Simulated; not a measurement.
# Phonons of Zn-Re-Zn stack of (100) layers

The plan: relax Zn-Re-Zn stack of (100) layers, check its phonons, and, if the lattice is stable, compute its Eliashberg function and ρ(T).

Calculated with an electronic-structure code; DFT PBE, scalar-relativistic, plane waves, PAW.

## 1. Set-up

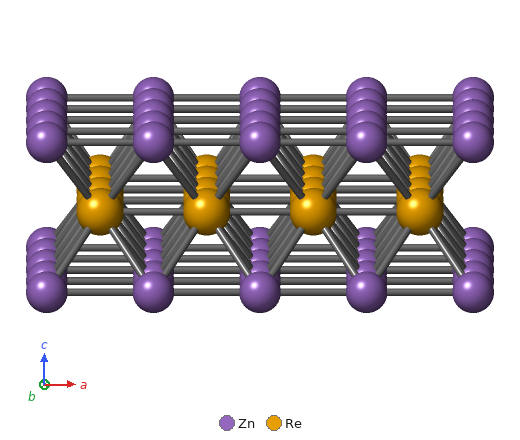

Start, viewed nearly edge on; zinc purple, rhenium orange. 4×4×1 cells are drawn. Some periodic images of atoms are drawn too.

The cell holds 3 atoms: 2 Zn and 1 Re. Its edges and angles: a = 2.750 Å, b = 2.750 Å, c = 14.889 Å, α = 90.0°, β = 90.0°, γ = 90.0°. Vacuum lies along c.

## 2. Relaxing cell and atoms

The structure is brought to rest under this functional.

Contents of input.yaml:

```yaml
crystal:
  lattice:
    - [2.74983, 0.0, 0.0]
    - [0.0, 2.74983, 0.0]
    - [0.0, 0.0, 14.88884]
  atoms:
    - { symbol: Zn, position: [0.0, 0.0, 0.36940419] }
    - { symbol: Re, position: [0.5, 0.5, 0.5] }
    - { symbol: Zn, position: [0.0, 0.0, 0.63059581] }
  periodic: [true, true, false]
kpoints:
  mp_grid: { grid: [10, 10, 1] }
hamiltonian:
  xc: pbe
scf:
  occupations: { method: gaussian, width: 0.1 }
output:
  forces: true
  stress: true
  eigenvalues: true
relax:
  adjacent_minimum: "off"
  f_tol: 0.005
  max_steps: 80
  cell: { stress_2d_tol: 0.02 }
```

On the command line:

```sh
$ dft run input.yaml --threads 8 --pin off --max-ram 16384MiB --backend cpu --events-out ev --progress --plain --runs-dir out
```

Numbers of over 12 decimals in the logs are rounded to 6 here.

The log of the run:

```text
Warning: crystal.periodic: the lattice vector that does not repeat stood 0.000° off the slab's normal, 14.889 Å along it as the deck builds it. The run solves the slab on a vector along the normal, 31.578 Å long, with every atom where it was (on the deck's vector they left 11.00 Å outside them, and the widest stretch free of ions among them is 1.94 Å). A fractional position that the run reports is one of the run's ce [...]
crystal.periodic: the lattice vector that does not repeat stood 0.000° off the slab's normal, 14.889 Å along it as the deck builds it. The run solves the slab on a vector along the normal, 31.578 Å long, with every atom where it was (on the deck's vector they left 11.00 Å outside them, and the widest stretch free of ions among them is 1.94 Å). A fractional position that the run reports is one of the run's cell, which [...]
Engine: dft, aarch64-unknown-linux-gnu
Pseudopotentials: kind: paw
Pseudopotential: Zn, paw, valence charge 12, recommended cutoff 420 eV (normal), Zn.paw
Pseudopotential: Re, paw, valence charge 15, recommended cutoff 420 eV (normal), Re.paw
Functional definition: PBE
  parameter kappa = 0.804
  parameter beta = 0.066725
  exchange = pbe_x(kappa = kappa, mu = beta*pi^2/3)
  correlation = pbe_c(beta = beta)
Crystal: 3 atoms, lattice volume = 238.777 Å³
Basis set: ecut = 420 eV, 4773 PW (Γ), exchange–correlation on 40×40×432 points (8 copies of the dense FFT grid, shifted against one another)
Bands: 24, of which v1, the nominal top of the filled ones, is band 20 counted from 1 (19 counted from 0)
Symmetry: 16 space group operations
Space group: P4/mmm (ITA 123), of the structure as read, at distance tolerance 6.2e-5 Å
k-points: 21 of 100
Non-local potential: Zn, projectors of the file, l = 0: 2, l = 1: 2, l = 2: 3, l = 3: 1
Non-local potential: Re, projectors of the file, l = 0: 3, l = 1: 2, l = 2: 2, l = 3: 1
PAW form: soft (Blöchl's): semilocal exchange-correlation on the pseudo side does not see the compensation charge
PAW one-centre angular grid: Zn, 590 points (default); XC on 64 Gauss nodes
PAW one-centre angular grid: Re, 590 points (default); XC on 64 Gauss nodes
Initial density: superposition of atomic densities (neutral atoms: chi_scale 0, normalization atom), corrected by the library's trained network
Initial wavefunctions: pseudopotential atomic-orbital guess
Functional: x = pbe(κ = 0.804, μ = 0.219515), c = pbe(β = 0.066725)
SCF iter   1: F=—  HF=-17504.260273 eV  |F-HF|=—  |Δ(HF+E_count)|=         —  Δρ=2.52e-3  dr2=6.16e-2  ethr=1.77e-3  ⟨swp⟩=16.2  Hψ=4585  notcnv=0
preconditioner: auto → LDOS  [metal: Δε(μ)=0.044 eV  Ē_g=8.131 eV  σ=0.100 eV  W_gap=0.24  n_scr=20 (ndim 8)  ℏωp=13.4 eV  f_vac=0.746  D(μ)=4.51/eV (n_scr^D=18)  β→1.0]
SCF iter   2: F=—  HF=-17504.261598 eV  |F-HF|=—  |Δ(HF+E_count)|=   1.33e-3  Δρ=1.09e-3  dr2=2.41e-3  ethr=1.58e-4  ⟨swp⟩=3.0  Hψ=1224  notcnv=0  defer=2
SCF iter   3: F=—  HF=-17504.261953 eV  |F-HF|=—  |Δ(HF+E_count)|=   3.55e-4  Δρ=7.10e-4  dr2=2.31e-3  ethr=6.17e-6  ⟨swp⟩=3.2  Hψ=1291  notcnv=0  defer=2
SCF iter   4: F=—  HF=-17504.261802 eV  |F-HF|=—  |Δ(HF+E_count)|=   1.52e-4  Δρ=4.60e-4  dr2=3.75e-4  ethr=5.93e-6  ⟨swp⟩=2.6  Hψ=852  notcnv=0  defer=2
SCF iter   5: F=—  HF=-17504.261651 eV  |F-HF|=—  |Δ(HF+E_count)|=   1.51e-4  Δρ=1.36e-4  dr2=3.13e-5  ethr=9.63e-7  ⟨swp⟩=3.4  Hψ=1190  notcnv=0  defer=2
SCF iter   6: F=—  HF=-17504.261679 eV  |F-HF|=—  |Δ(HF+E_count)|=   2.82e-5  Δρ=2.74e-5  dr2=2.44e-6  ethr=8.03e-8  ⟨swp⟩=3.0  Hψ=1052  notcnv=0  defer=2
SCF iter   7: F=—  HF=-17504.261680 eV  |F-HF|=—  |Δ(HF+E_count)|=   1.08e-6  Δρ=8.21e-6  dr2=1.67e-7  ethr=6.25e-9  ⟨swp⟩=3.3  Hψ=1059  notcnv=0  defer=2
SCF iter   8: F=-17504.261681 eV  HF=-17504.261681 eV  |F-HF|=4.71e-8  |Δ(HF+E_count)|=   4.82e-7  Δρ=2.44e-6  dr2=1.77e-8  ethr=2.56e-10  ⟨swp⟩=13.4  Hψ=3525  notcnv=0
SCF 1 converged in 8 iterations: F = -17504.261681 eV  dr2 = 1.77e-8
  greatest PAW one-centre occupation: 1.000 electrons in one spin orbital (limit 2), on the Re atom at site 1 (counted from 0), in its partial waves of l = 0
relax step   1: F+E_penalty+E_count = -17504.26168062 eV  Δ(F+E_penalty+E_count) = +0.000e0 eV  max|allowed force component| = 1.033e-1 eV/Å  Δτ_max = 0.0000 Å  P = -6.283 N/m  Ω = 238.777 Å³  fix = [c, alpha, beta]  reactions: c -0.000 N/m  (8 SCF iters, dr2 threshold 1.00e-7 eV, accepted)
Crystal: 3 atoms, lattice volume = 222.578 Å³
Basis set: ecut = 420 eV, 4365 PW (Γ), exchange–correlation on 40×40×432 points (8 copies of the dense FFT grid, shifted against one another)
Initial density: handed on by an earlier stage of this run
Initial wavefunctions: those handed on with the density
iter 1 solved again at ethr=8.28e-5 eV; its pass at ethr=3.10e-3 eV (dr2=3.23e-2 eV) is discarded
SCF iter   1: F=—  HF=-17504.395459 eV  |F-HF|=—  |Δ(HF+E_count)|=         —  Δρ=3.31e-3  dr2=3.43e-2  ethr=8.28e-5  ⟨swp⟩=3.3  Hψ=4532  notcnv=0
preconditioner: auto → LDOS  [metal: Δε(μ)=0.041 eV  Ē_g=8.384 eV  σ=0.100 eV  W_gap=0.22  n_scr=20 (ndim 8)  ℏωp=13.9 eV  f_vac=0.745  D(μ)=3.17/eV (n_scr^D=16)  β→1.0]
SCF iter   2: F=—  HF=-17504.396142 eV  |F-HF|=—  |Δ(HF+E_count)|=   6.83e-4  Δρ=3.98e-3  dr2=1.87e-2  ethr=8.28e-5  ⟨swp⟩=2.7  Hψ=1043  notcnv=0
SCF iter   3: F=—  HF=-17504.388275 eV  |F-HF|=—  |Δ(HF+E_count)|=   7.87e-3  Δρ=5.26e-4  dr2=7.33e-4  ethr=4.80e-5  ⟨swp⟩=2.9  Hψ=1344  notcnv=0  defer=3
SCF iter   4: F=—  HF=-17504.388470 eV  |F-HF|=—  |Δ(HF+E_count)|=   1.94e-4  Δρ=2.45e-4  dr2=9.87e-5  ethr=1.88e-6  ⟨swp⟩=3.3  Hψ=1114  notcnv=0  defer=3
SCF iter   5: F=—  HF=-17504.388595 eV  |F-HF|=—  |Δ(HF+E_count)|=   1.25e-4  Δρ=7.55e-5  dr2=3.92e-6  ethr=2.53e-7  ⟨swp⟩=3.2  Hψ=1066  notcnv=0  defer=3
SCF iter   6: F=—  HF=-17504.388611 eV  |F-HF|=—  |Δ(HF+E_count)|=   1.64e-5  Δρ=2.16e-5  dr2=3.89e-7  ethr=1.01e-8  ⟨swp⟩=3.7  Hψ=1284  notcnv=0  defer=3
iter 7 did not close the SCF: its close was put off until two iterations running show no level that it waits for move by more than its bar (scf_convergence_deferred on its scf_iter line)
SCF iter   7: F=-17504.388614 eV  HF=-17504.388614 eV  |F-HF|=1.35e-7  |Δ(HF+E_count)|=   2.95e-6  Δρ=5.08e-6  dr2=8.26e-8  ethr=7.69e-10  ⟨swp⟩=13.5  Hψ=3467  notcnv=0
iter 8 did not close the SCF: its close was put off until two iterations running show no level that it waits for move by more than its bar (scf_convergence_deferred on its scf_iter line)
SCF iter   8: F=-17504.388614 eV  HF=-17504.388614 eV  |F-HF|=2.34e-8  |Δ(HF+E_count)|=   1.78e-7  Δρ=1.40e-6  dr2=2.50e-9  ethr=2.12e-10  ⟨swp⟩=4.1  Hψ=2262  notcnv=0
[...]
SCF iter   2: F=—  HF=-17504.432265 eV  |F-HF|=—  |Δ(HF+E_count)|=   1.11e-3  Δρ=1.47e-3  dr2=4.56e-3  ethr=6.14e-5  ⟨swp⟩=2.5  Hψ=860  notcnv=0
SCF iter   3: F=—  HF=-17504.432681 eV  |F-HF|=—  |Δ(HF+E_count)|=   4.16e-4  Δρ=1.40e-3  dr2=2.50e-3  ethr=1.17e-5  ⟨swp⟩=3.1  Hψ=1208  notcnv=0
SCF iter   4: F=—  HF=-17504.431424 eV  |F-HF|=—  |Δ(HF+E_count)|=   1.26e-3  Δρ=2.22e-4  dr2=9.01e-5  ethr=6.41e-6  ⟨swp⟩=2.9  Hψ=1059  notcnv=0
SCF iter   5: F=—  HF=-17504.431488 eV  |F-HF|=—  |Δ(HF+E_count)|=   6.31e-5  Δρ=6.87e-5  dr2=6.30e-6  ethr=2.31e-7  ⟨swp⟩=3.5  Hψ=1277  notcnv=0  defer=2
SCF iter   6: F=-17504.431500 eV  HF=-17504.431498 eV  |F-HF|=1.59e-6  |Δ(HF+E_count)|=   1.07e-5  Δρ=1.77e-5  dr2=2.67e-7  ethr=7.69e-10  ⟨swp⟩=12.7  Hψ=4307  notcnv=0
SCF 3 converged in 6 iterations: F = -17504.431500 eV  dr2 = 2.67e-7
relax step   3: F+E_penalty+E_count = -17504.43149980 eV  Δ(F+E_penalty+E_count) = -4.289e-2 eV  max|allowed force component| = 3.118e-1 eV/Å  Δτ_max = 0.0726 Å  P = +1.504 N/m  Ω = 214.641 Å³  energy of the carried Pulay correction = +3.774e-3 eV  fix = [c, alpha, beta]  reactions: c +0.000 N/m  (6 SCF iters, dr2 threshold 3.00e-7 eV, accepted)
[...]
relax step   4: F+E_penalty+E_count = -17504.45661519 eV  Δ(F+E_penalty+E_count) = -2.512e-2 eV  max|allowed force component| = 2.116e-2 eV/Å  Δτ_max = 0.0850 Å  P = -0.385 N/m  Ω = 212.727 Å³  energy of the carried Pulay correction = +4.091e-3 eV  fix = [c, alpha, beta]  reactions: c -0.000 N/m  (8 SCF iters, dr2 threshold 3.00e-7 eV, accepted)
[...]
relax step   5: F+E_penalty+E_count = -17504.45808903 eV  Δ(F+E_penalty+E_count) = -1.474e-3 eV  max|allowed force component| = 6.043e-3 eV/Å  Δτ_max = 0.0192 Å  P = -0.065 N/m  Ω = 211.171 Å³  energy of the carried Pulay correction = +4.350e-3 eV  fix = [c, alpha, beta]  reactions: c -0.000 N/m  (6 SCF iters, dr2 threshold 1.92e-7 eV, accepted)
[...]
relax step   6: F+E_penalty+E_count = -17504.45821827 eV  Δ(F+E_penalty+E_count) = -1.292e-4 eV  max|allowed force component| = 3.861e-4 eV/Å  Δτ_max = 0.0056 Å  P = +0.006 N/m  Ω = 210.759 Å³  energy of the carried Pulay correction = +4.419e-3 eV  fix = [c, alpha, beta]  reactions: c +0.000 N/m  (7 SCF iters, dr2 threshold 5.51e-9 eV, accepted)
Basis set: ecut = 420 eV, 4149 PW (Γ), exchange–correlation on 36×36×432 points (8 copies of the dense FFT grid, shifted against one another)
Initial wavefunctions: pseudopotential atomic-orbital guess (no wavefunctions were taken with the density)
iter 1 solved again at ethr=2.08e-7 eV; its pass at ethr=3.10e-3 eV (dr2=8.12e-5 eV) is discarded
SCF iter   1: F=—  HF=-17504.454171 eV  |F-HF|=—  |Δ(HF+E_count)|=         —  Δρ=1.70e-4  dr2=1.13e-5  ethr=2.08e-7  ⟨swp⟩=6.7  Hψ=7556  notcnv=0
preconditioner: auto → LDOS  [metal: Δε(μ)=0.036 eV  Ē_g=8.480 eV  σ=0.100 eV  W_gap=0.20  n_scr=20 (ndim 8)  ℏωp=14.2 eV  f_vac=0.734  D(μ)=4.16/eV (n_scr^D=18)  β→1.0]
SCF iter   2: F=—  HF=-17504.454239 eV  |F-HF|=—  |Δ(HF+E_count)|=   6.72e-5  Δρ=2.11e-4  dr2=6.98e-5  ethr=2.89e-8  ⟨swp⟩=3.4  Hψ=1260  notcnv=0
SCF iter   3: F=—  HF=-17504.454228 eV  |F-HF|=—  |Δ(HF+E_count)|=   1.08e-5  Δρ=1.65e-4  dr2=3.15e-5  ethr=2.89e-8  ⟨swp⟩=4.4  Hψ=1372  notcnv=0
SCF iter   4: F=—  HF=-17504.454211 eV  |F-HF|=—  |Δ(HF+E_count)|=   1.72e-5  Δρ=4.38e-5  dr2=2.28e-6  ethr=2.89e-8  ⟨swp⟩=2.7  Hψ=904  notcnv=0
SCF iter   5: F=—  HF=-17504.454310 eV  |F-HF|=—  |Δ(HF+E_count)|=   9.92e-5  Δρ=1.13e-5  dr2=4.19e-7  ethr=5.85e-9  ⟨swp⟩=3.3  Hψ=1109  notcnv=0
SCF iter   6: F=—  HF=-17504.454310 eV  |F-HF|=—  |Δ(HF+E_count)|=   8.61e-8  Δρ=2.19e-6  dr2=1.02e-8  ethr=1.08e-9  ⟨swp⟩=3.0  Hψ=982  notcnv=0
SCF iter   7: F=—  HF=-17504.454310 eV  |F-HF|=—  |Δ(HF+E_count)|=   2.80e-8  Δρ=5.19e-7  dr2=6.85e-10  ethr=2.62e-11  ⟨swp⟩=3.6  Hψ=1275  notcnv=0
SCF iter   8: F=—  HF=-17504.454310 eV  |F-HF|=—  |Δ(HF+E_count)|=   3.27e-9  Δρ=2.09e-7  dr2=4.40e-11  ethr=1.76e-12  ⟨swp⟩=2.9  Hψ=961  notcnv=0
SCF iter   9: F=—  HF=-17504.454310 eV  |F-HF|=—  |Δ(HF+E_count)|=   3.53e-9  Δρ=6.05e-8  dr2=2.52e-12  ethr=1.00e-12  ⟨swp⟩=2.0  Hψ=676  notcnv=0
SCF iter  10: F=-17504.454310 eV  HF=-17504.454310 eV  |F-HF|=1.75e-10  |Δ(HF+E_count)|=   1.27e-9  Δρ=2.54e-8  dr2=8.23e-13  ethr=1.00e-12  ⟨swp⟩=12.9  Hψ=4006  notcnv=0
SCF 7 converged in 10 iterations: F = -17504.454310 eV  dr2 = 8.23e-13
relax step   7: F+E_penalty+E_count = -17504.45430988 eV  Δ(F+E_penalty+E_count) = +3.908e-3 eV  max|allowed force component| = 5.817e-4 eV/Å  Δτ_max = 0.0000 Å  P = -0.010 N/m  Ω = 210.759 Å³  fix = [c, alpha, beta]  reactions: c -0.000 N/m  stress off target by 1.04e-2 N/m on what of the cell is left free  SCF on the basis re-selected at this cell (its energy is not comparable with the rows above)  (10 SCF iters)
basis re-selected at this cell: Δ(F+E_penalty+E_count) = +3.908e-3 eV, ΔP = -0.016 N/m vs the last step (what re-selecting the basis moved, of the pressure what is left beyond the Pulay correction that the steps carried, after the strain that the cell walked since its last selection, with what the two solves' SCF thresholds leave and, on support functions, any second-order correction that the steps lacked; it is no measure of the basis error at this ecutwfc). The dense FFT grid was sized anew with the basis: this SCF ran on 18×18×216 points, the steps before it on 20×20×216, so part of this shift can come from that change (see relax.cell in the input reference). [rest of the remark cut]
SCF converged after 10 iterations
Free energy (F): -17504.454310 eV
Harris-Foulkes:  -17504.454310 eV  (|F-HF|=1.75e-10)
Internal energy: -17504.433523 eV  (E = F + TS)
E sigma→0 (E₀):  -17504.443917 eV
Entropy (-TS):   -0.020787 eV (-6.929 meV/atom)
Fermi energy:    -4.653489 eV
--- Per-component energies (eV) ---
  E_band       = -782.213449
  E_kinetic    = 801.442443
  E_local      = -125374.373944  (includes V_loc(G=0)·N_el)
  E_nonlocal   = 1272.735070
  E_hartree    = 61926.606376
  E_xc         = -677.270014
  E_vxc        = -406.529641  (∫ρ·V_xc dr)
  E_paw        = -12309.921272  (= ΣΔE_a)
  E_vpaw       = -928.699400  (= ΣTr[D̂ρ^β])
  E_aug_tail   = -0.000837  (compensation charges beyond the density's cutoff)
  E_ewald      = 56856.348655
  E_smearing   = -0.020787  (= −TS)
  E_closure    = -0.000000  (closes the sum)
  Σ components = -17504.454310   (vs F -17504.454310, Δ=0.00e0)
--- Forces (eV/Å), atoms counted from 1 ---
  atom   1  Zn    -0.00000000     0.00000000    -0.00058174
  atom   2  Re    -0.00000000    -0.00000000     0.00000000
  atom   3  Zn     0.00000000    -0.00000000     0.00058174
  max |Σ_I F_I| component: 3.16e-30 eV/Å
--- 2D stress c σ (N/m, compression-positive) ---
       -0.010350       0.000000       0.000000
        0.000000      -0.010350      -0.000000
        0.000000      -0.000000      -0.000000
  P = ½ c Tr σ = -0.0104 N/m
--- Band table (eV; the first three rows and the last of 21) ---
  k-point 0: bands = [... 16 lower, -10.0045, -9.7430, -6.4417, -5.4345, -3.4569, -3.4569, -1.2722, -0.6407]
  k-point 1: bands = [... 16 lower, -9.8477, -9.3982, -6.2197, -5.6914, -3.3946, -3.3531, -1.7270, -0.4365]
  k-point 2: bands = [... 16 lower, -9.5487, -8.2376, -6.3536, -5.6041, -3.2286, -2.8422, -2.7461, 0.1608]
  k-point 20: bands = [... 16 lower, -7.8103, -4.6528, -2.6720, -2.6720, -0.4000, -0.0565, -0.0565, 1.3126]
--- Relaxed structure (6 steps of the walk, 6 accepted, 1 SCFs on fresh bases) ---
  F+E_penalty+E_count = -17504.45430988 eV   max|allowed force component| = 5.817e-4 eV/Å   (the final SCF, on the basis selected at the relaxed cell)
  cell:  # Å, volume = 210.7591 Å³
    - [2.583468, 0, 0]
    - [0, 2.583468, 0]
    - [0, 0, 31.577680]
  atoms:
    - { symbol: Zn, position: [0, 0, 0.167564] }
    - { symbol: Re, position: [0.5, 0.5, 0.235749] }
    - { symbol: Zn, position: [0, 0, 0.303935] }
```

Elapsed: 8.4 s, on 8 threads of Arm Neoverse V2, shared host; peak memory 0.74 GiB.

The steps of the relaxation:

| step | energy less that of the first step (eV) | largest force component (eV/Å) | volume (Å³) |
| --- | --- | --- | --- |
| 1 | 0.0000 | 0.1033 | 238.78 |
| 2 | -0.1269 | 0.3745 | 222.58 |
| 3 | -0.1698 | 0.3118 | 214.64 |
| 4 | -0.1949 | 0.0212 | 212.73 |
| 5 | -0.1964 | 0.0060 | 211.17 |
| 6 | -0.1965 | 0.0004 | 210.76 |
| 7* | -0.1926 | 0.0006 | 210.76 |

Relaxation steps marked * repeat the geometry before them on a plane-wave basis chosen anew for their cell, so energy and pressure can jump there.

Forces are held to the 16 operations that the run works with; a distortion that breaks them can't arise in this run.

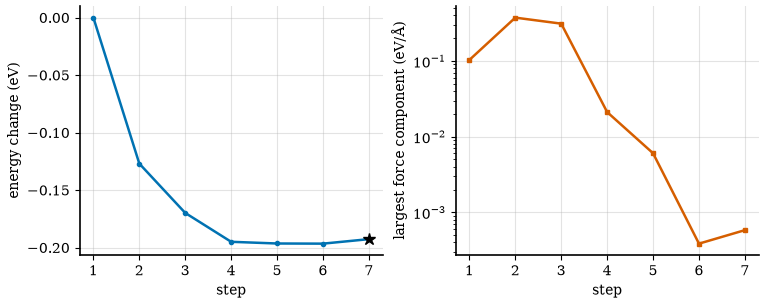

Energy and largest force along the relaxation. Stars mark steps on a basis chosen anew.

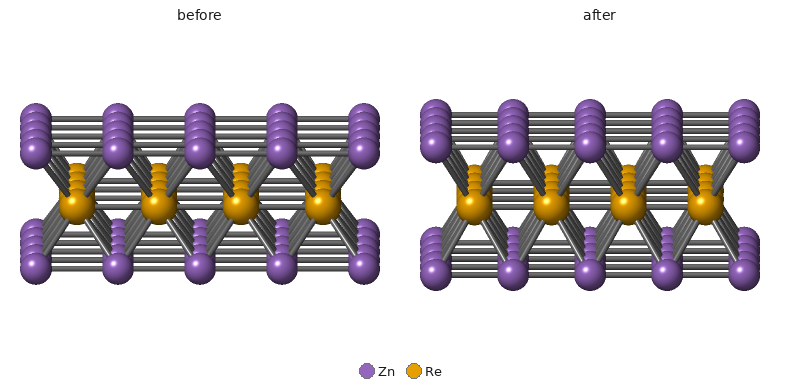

The structure before and after the relaxation, drawn at the same scale.

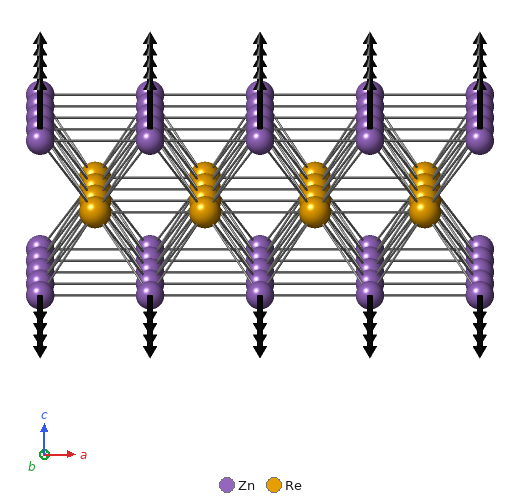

Displacements in the relaxation, exaggerated, measured against the changing cell; the longest in the cell stands for 0.21 Å. 4×4×1 cells are drawn. Some periodic images of atoms are drawn too.

```
cell as run  before  after  change
      a (Å)   2.750  2.583  -6.0 %
      b (Å)   2.750  2.583  -6.0 %
```

The atoms that moved most (Å, along periodic axes as changes of fractional coordinates times the final cell, across vacuum about the mean position):

```csv
atom,dx,dy,dz,length
Zn3,0.000,0.000,0.209,0.209
Zn1,0.000,0.000,-0.209,0.209
```

The relaxed structure:

```cif
data_structure
_symmetry_space_group_name_H-M 'P 1'
_symmetry_Int_Tables_number 1
_cell_length_a 2.5835
_cell_length_b 2.5835
_cell_length_c 31.5777
_cell_angle_alpha 90.000
_cell_angle_beta 90.000
_cell_angle_gamma 90.000
_cell_volume 210.76
loop_
_atom_site_label
_atom_site_type_symbol
_atom_site_fract_x
_atom_site_fract_y
_atom_site_fract_z
_atom_site_occupancy
Zn1 Zn 0.00000 0.00000 0.16756 1
Re2 Re 0.50000 0.50000 0.23575 1
Zn3 Zn 0.00000 0.00000 0.30394 1
```

Numbers from this step:

- metallic on mesh: yes
- gap on the k-mesh: 0 eV

The relaxation ends with a largest force component of 5.8e-4 eV/Å.

(Part 1 of 3 ends here.)

[Logs are printed without paths, hosts, clocks, repeated set-up lines and the standing remarks that a program may print on its own settings, such as how far it seeks lower states.]

[Hosts, paths, dates, database ids (printed as entryN), source tags and the programs' standing remarks are cut or masked in the printed files.]
